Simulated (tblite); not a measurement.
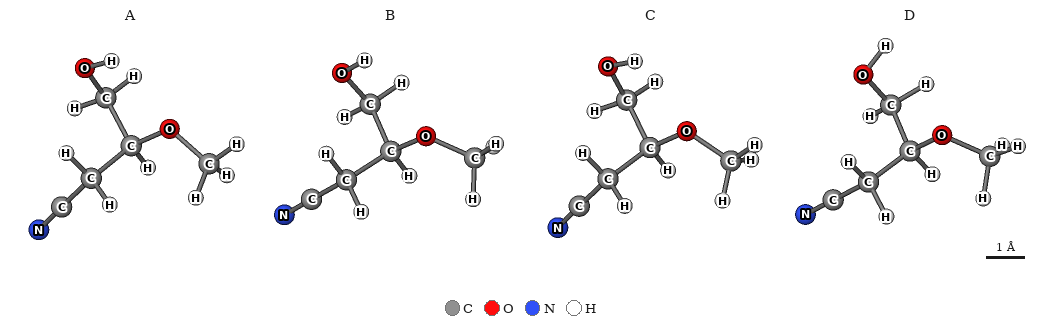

4 geometries from one relaxation of C$_{5}$H$_{9}$NO$_{2}$, in shuffled order. Style: ball-and-stick. Shown at a tilt.

These are results of GFN2-xTB geometry optimisation, gas phase in tblite 0.8.0, not measurements. 

Order the frames from highest to lowest energy.

D, B, C, A. They are steps 0, 23, 84, 126, at +64.9 kJ/mol, +6.26 kJ/mol, +2.08 kJ/mol relative to the last. An H atom moves most after the best rigid fit: 0.81 Å. Largest moves by element: H 0.81 Å, N 0.54 Å, O 0.50 Å, C 0.29 Å. Near-neighbour distances that change, for instance: C–C 1.496 → 1.545 Å, C–O 1.366 → 1.401 Å, H–O 0.998 → 0.966 Å, C–H 1.130 → 1.099 Å. Among the angles between lasting bonds that change: C–O–C 105.2° → 115.1°, O–C–H 114.1° → 106.9°, O–C–H 105.0° → 112.2°. Groups turn about C–O by about 50°, C–O by about 35°, C–C by about 25°. Over 126 geometry steps the energy falls by 64.9 kJ/mol.

Time and hardware: the GFN2-xTB geometry optimisation behind this (17 atoms in its input) took 0.75 s of wall time on one thread of Arm Neoverse V1, with a peak memory of 0.18 GiB. The host was shared with other jobs.
